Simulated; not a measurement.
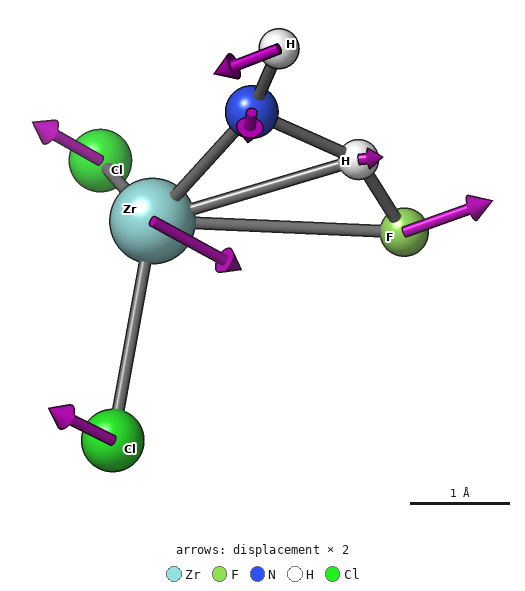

This is a constrained relaxation of ZrNH₂Cl₂F. The starting structure is drawn; purple arrows show the displacements, 2 times their true length. The two geometries are superimposed by the best rigid fit.

A ball-and-stick model, seen from a free direction.

The reaction that was planned forms F2–H4 and breaks Zr1–F2, N3–H4 (atoms numbered from 1 in input order).

Theory: RKS PBE0-D4/def2-SVP. Set-up: held fixed: the distance between atoms 2 (F) and 4 (H), the distance between atoms 1 (Zr) and 2 (F), the distance between atoms 3 (N) and 4 (H), counting from 1; force threshold 0.04 eV/Å; at most 150 steps.

What did the optimiser do to the structure, and how much energy did it gain?

Answer. The energy falls by 0.619 eV in 5 accepted moves (6 points after the start). Largest force component left free by the constraints: 1.2 eV/Å at the start, 0.035 eV/Å at the end. The line search rejected the trial step at point 5 of the run, counted from 0. The atom that moves furthest after the best rigid fit is the Zr atom (0.60 Å). Largest moves by element: Zr 0.60 Å, F 0.51 Å, Cl 0.45 Å, H 0.39 Å, N 0.23 Å. Near-neighbour distances that change, for instance: H–Zr 2.244 → 2.157 Å, Cl–Zr 2.290 → 2.348 Å, N–Zr 1.900 → 1.854 Å, H–N 1.022 → 1.016 Å. Bond angles that change, for instance: F–Zr–Cl 97.5° → 123.7°, F–Zr–Cl 98.7° → 124.4°, N–Zr–Cl 123.8° → 111.3°. Cost: 13 s on 8 threads of Intel Xeon Platinum 8259CL @ 2.50GHz, on a shared host.
